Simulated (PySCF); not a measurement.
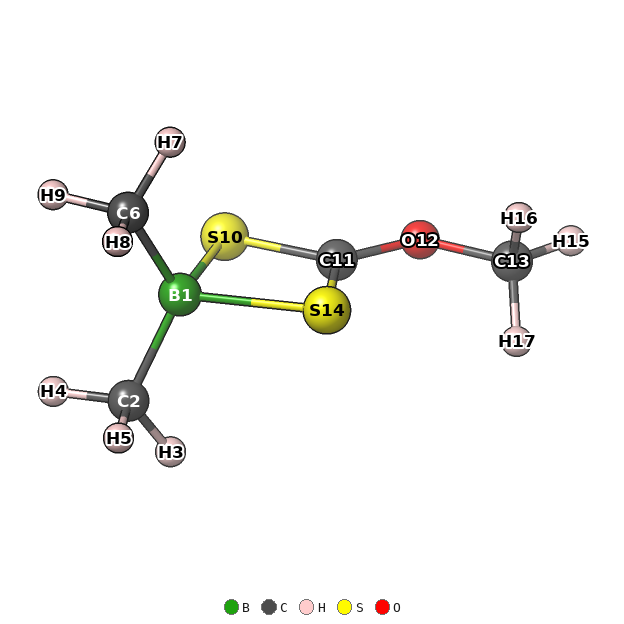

Distant atoms are faded towards the background colour. The geometry was computed by an optimisation with PBE0-D3(BJ)/def2-SVP. No frequency run is at hand to confirm it as a minimum.

How is the 4-membered ring B1–S10–C11–S14 puckered?

It is planar. The Cremer–Pople amplitude Q is 0.00 Å.

Give the torsion angles round the ring, beginning with the bond from its second to its third atom.

0°, 0°, 0°, 0°.

The PBE0-D3(BJ)/def2-SVP geometry optimisation behind this (17 atoms in its input) took 4.4 min of wall time on one thread of Intel Xeon at 2.5 GHz, with a peak memory of 0.65 GiB. The host was shared, so the time is rough.
